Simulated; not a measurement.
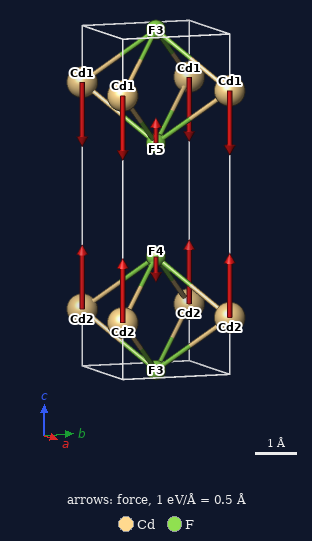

Starting geometry of solid Cd2F3 (a generated structure, set up in P4/mmm) (coarse preliminary run) with the computed forces as red arrows. Style: ball-and-stick. Shown: the cell of the calculation, slightly off an axis.

These are results of an electronic-structure code, DFT PBE, scalar-relativistic, plane waves, PAW, not measurements.

Input
```yaml
crystal:
  lattice:
    - [2.82690715, 0.0, 0.0]
    - [0.0, 2.82690715, 0.0]
    - [0.0, 0.0, 8.48072146]
  atoms:
    - { symbol: Cd, position: [0.0, 0.0, 0.83333333] }
    - { symbol: Cd, position: [0.0, 0.0, 0.16666667] }
    - { symbol: F, position: [0.5, 0.5, 0.0] }
    - { symbol: F, position: [0.5, 0.5, 0.33333333] }
    - { symbol: F, position: [0.5, 0.5, 0.66666667] }
basis:
  ecutwfc: 420
kpoints:
  mp_grid: { grid: [6, 6, 2] }
hamiltonian:
  xc: pbe
scf:
  occupations: { method: gaussian, width: 0.1 }
  lower_state_search: "off"
output:
  forces: true
  stress: true
  eigenvalues: true
relax:
  adjacent_minimum: "off"
  f_tol: 0.04
  max_steps: 70
  cell: { stress_tol: 0.4 }
```

Run as
```bash
dft run input.yaml --threads 1 --pin off --max-ram 2048MiB --backend cpu --events-out ev --progress --plain --runs-dir out
```

Question: Is this structure relaxed? If not, where do the atoms go?

Answer: It isn't relaxed: the largest force vector, on Cd atoms, is 3.24 eV/Å. The atoms end up moving mostly along the starting forces (cosine between the two patterns 0.93). The energy falls by 327 meV per atom in 5 accepted moves (8 points after the start). Largest force component: 3.2 eV/Å at the start, 0.0095 eV/Å at the end. The pressure goes from 15.99 to 0.17 GPa. The line search rejected the trial step at point 6 of the run, counted from 0. The SCF was repeated twice at an unchanged geometry on a basis and grid sized afresh for the cell, which shifted the energy by 22.6 meV per atom at most. The largest moves relative to the cell, 0.25 Å, are those of Cd1 and Cd2. Cd1 goes along −c. By element the largest moves are Cd 0.25 Å, F 0.24 Å. Cell: a = b 2.827 → 3.099 Å (+9.6 %), c 8.481 → 8.764 Å (+3.3 %). Volume +24.2 %. Near-neighbour distances that change, for instance: Cd1–Cd2 2.827 → 3.424 Å, Cd1–F3 2.448 → 2.781 Å, Cd1–Cd1 2.827 → 3.099 Å, Cd1–F5 2.448 → 2.394 Å. Among the angles between lasting bonds that change: F4–Cd2–F4 109.5° → 132.5°, Cd2–F4–Cd2 109.5° → 132.5°, F4–Cd2–F4 70.5° → 80.7°. The space group stays P4/mmm (No. 123). Cost: 24 s on 1 thread of Intel(R) Xeon(R) Platinum 8375C CPU @ 2.90GHz (Ice Lake) (shared host), peak memory 0.42 GiB.

Limits of the set-up: the k-point mesh may be coarse for a cell with partly filled bands; an odd number of electrons was run without spin polarisation, which fails if the electron would localise.
